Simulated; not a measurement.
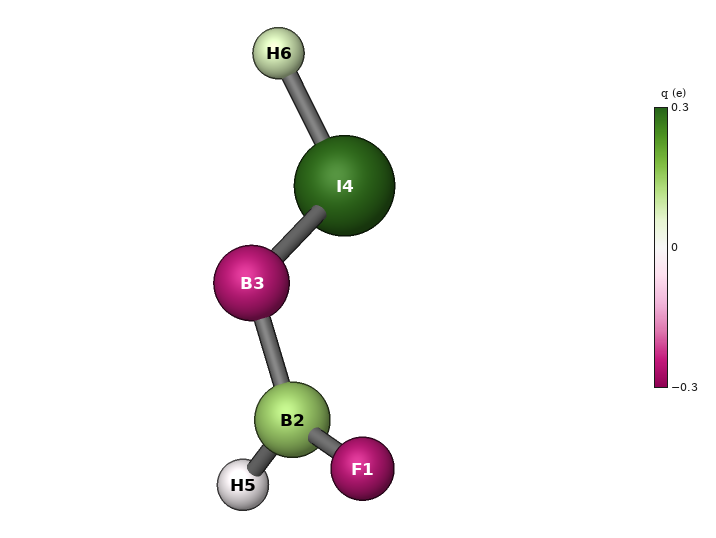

Atoms are coloured by their Mulliken charges. The geometry was computed by an optimisation with PBE0-D4/def2-TZVP. No frequency run is at hand to confirm it as a minimum. Method: RKS PBE0-D4/def2-TZVP, core potentials on I.

> Which atom carries the highest charge (most positive or least negative)?

I4 (0.28 e).

> And the lowest?

F1 (−0.25 e).

Give the Mulliken charges atom by atom.

| atom | value (e) |
| --- | --- |
| F1 | −0.25 |
| B2 | 0.14 |
| B3 | −0.24 |
| I4 | 0.28 |
| H5 | −0.01 |
| H6 | 0.08 |

Mulliken values depend strongly on the basis set and can even reverse the polarity of a bond.

Run time: the PBE0-D4/def2-TZVP run behind this (6 atoms in its input) took 86 s (wall time) on 2 threads of Intel Xeon Platinum 8259CL. The host was shared, and the program was a development build.
